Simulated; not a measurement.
# SnH4 (SMILES [H][Sn]([H])([H])[H]): methods side by side

SnH4 has 5 atoms, charge 0, and is taken as a singlet. SMILES: `[H][Sn]([H])([H])[H]`. Geometry: a GFN2-xTB relaxation, a rough one for these elements and not checked as a minimum.

```jsonl
{"atom": "Sn", "x (Å)": "-0.0010", "y (Å)": "-0.0002", "z (Å)": "-0.0005"}
{"atom": "H", "x (Å)": "0.0120", "y (Å)": "-0.0185", "z (Å)": "1.6382"}
{"atom": "H", "x (Å)": "1.5407", "y (Å)": "0.0108", "z (Å)": "-0.5549"}
{"atom": "H", "x (Å)": "-0.7797", "y (Å)": "1.3421", "z (Å)": "-0.5271"}
{"atom": "H", "x (Å)": "-0.7720", "y (Å)": "-1.3341", "z (Å)": "-0.5557"}
```

Quantity: the energy change with the Sn1–H2 bond stretched from 1.639 to 2.458 Å, in eV. The values are calculated.

```json
{"level": "HF/STO-3G (restricted)", "kind": "Hartree–Fock", "program": "unnamed code", "value (eV)": "3.44", "less FCI/STO-3G": "+0.95", "CPU time (all runs)": "0.81 s"}
{"level": "BLYP/STO-3G (restricted)", "kind": "GGA", "program": "unnamed code", "value (eV)": "2.56", "less FCI/STO-3G": "+0.07", "CPU time (all runs)": "3 s"}
{"level": "PBE/STO-3G (restricted)", "kind": "GGA", "program": "unnamed code", "value (eV)": "2.59", "less FCI/STO-3G": "+0.10", "CPU time (all runs)": "3.1 s"}
{"level": "r2SCAN/STO-3G (restricted)", "kind": "meta-GGA", "program": "unnamed code", "value (eV)": "2.78", "less FCI/STO-3G": "+0.29", "CPU time (all runs)": "7.1 s"}
{"level": "BHLYP/STO-3G (restricted)", "kind": "global hybrid", "program": "unnamed code", "value (eV)": "3.10", "less FCI/STO-3G": "+0.61", "CPU time (all runs)": "3 s"}
{"level": "HSE06/STO-3G (restricted)", "kind": "range-separated hybrid", "program": "unnamed code", "value (eV)": "2.84", "less FCI/STO-3G": "+0.35", "CPU time (all runs)": "3.7 s"}
{"level": "B2PLYP/STO-3G (restricted)", "kind": "double hybrid", "program": "unnamed code", "value (eV)": "2.89", "less FCI/STO-3G": "+0.40", "CPU time (all runs)": "4.2 s"}
{"level": "BCCD(T)/STO-3G (restricted)", "kind": "coupled cluster or CI", "program": "unnamed code", "value (eV)": "2.49", "less FCI/STO-3G": "0.00", "CPU time (all runs)": "1 s"}
{"level": "FCI/STO-3G", "kind": "exact in the basis", "program": "unnamed code", "value (eV)": "2.49", "less FCI/STO-3G": "0.00", "CPU time (all runs)": "3.2 s"}
```

FCI/STO-3G is exact within its basis and frozen core, so for wave-function methods in that basis the difference is their error; functionals converge differently with the basis, so for them it is only a difference. Spin-restricted single references rise too steeply as a bond breaks, Hartree–Fock most of all. All-electron rows without a relativistic Hamiltonian named are non-relativistic. The first shape isn't each level's own minimum. The values span 2.49 to 3.44 eV. All rows use very small basis sets, so even the best lies far from the true value. In the correlated wave-function rows the outer d shell of Sn is correlated, in sets not made for it. Times are those of the runs behind each value, whatever else they computed, on shared processors: orders of magnitude only.

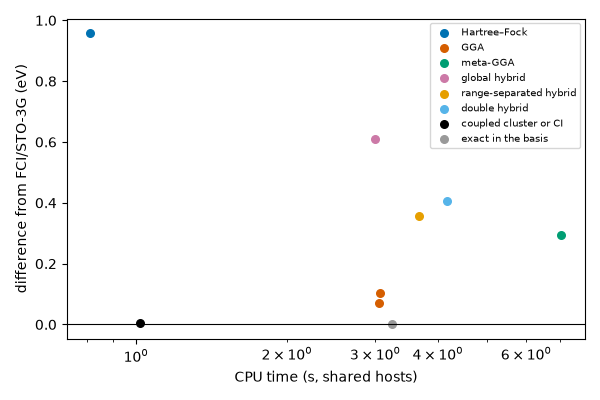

Difference from FCI/STO-3G against processor time, one point a level.

Hardware for the timed runs behind this: one thread of Arm Neoverse V1. The hosts were shared, and the program was a development build.
